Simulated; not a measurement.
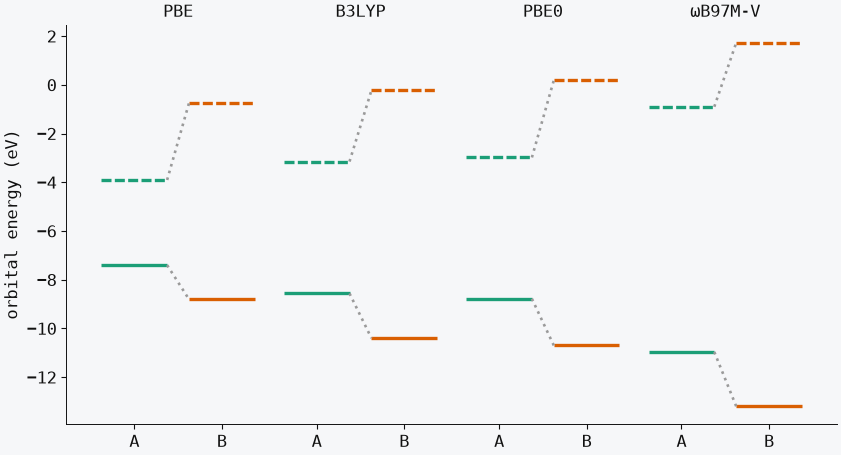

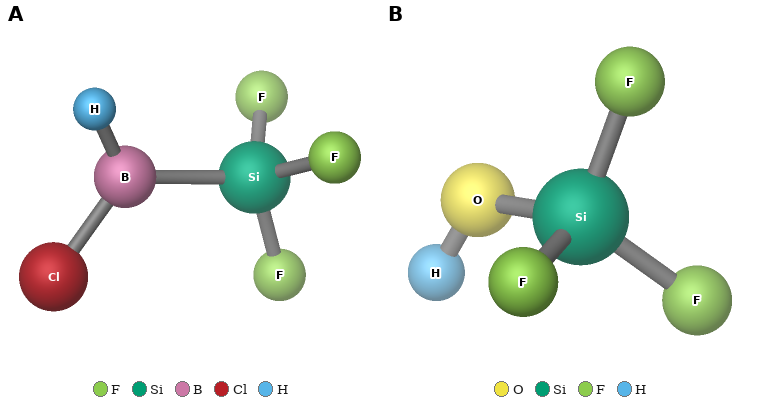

One change: A, BSiHClF₃ (SMILES F[Si](F)(F)BCl), becomes B, SiHOF₃ (SMILES O[Si](F)(F)F). BHCl (bound through B) on Si is replaced by OH. HOMO (solid) and LUMO (dashed) computed in def2-TZVPP at PBE0-D4/def2-TZVP geometries, both minima by their frequencies, gas phase. Empty levels above zero depend strongly on the basis.

Question: What does the change do to HOMO and LUMO?

Answer: PBE: the HOMO falls by 1.40 eV, the LUMO rises by 3.16 eV, and the separation goes from 3.50 to 8.06 eV. B3LYP: the HOMO falls by 1.83 eV, the LUMO rises by 2.92 eV, and the separation goes from 5.42 to 10.17 eV. PBE0: the HOMO falls by 1.92 eV, the LUMO rises by 3.16 eV, and the separation goes from 5.80 to 10.88 eV. ωB97M-V: the HOMO falls by 2.23 eV, the LUMO rises by 2.62 eV, and the separation goes from 10.07 to 14.92 eV.

Question: Do the functionals agree on the effect?

Answer: They agree on the direction for both levels; the HOMO shift lies between −2.23 and −1.40 eV and the LUMO shift between 2.62 and 3.16 eV, while the separations themselves differ by up to 6.9 eV between functionals.
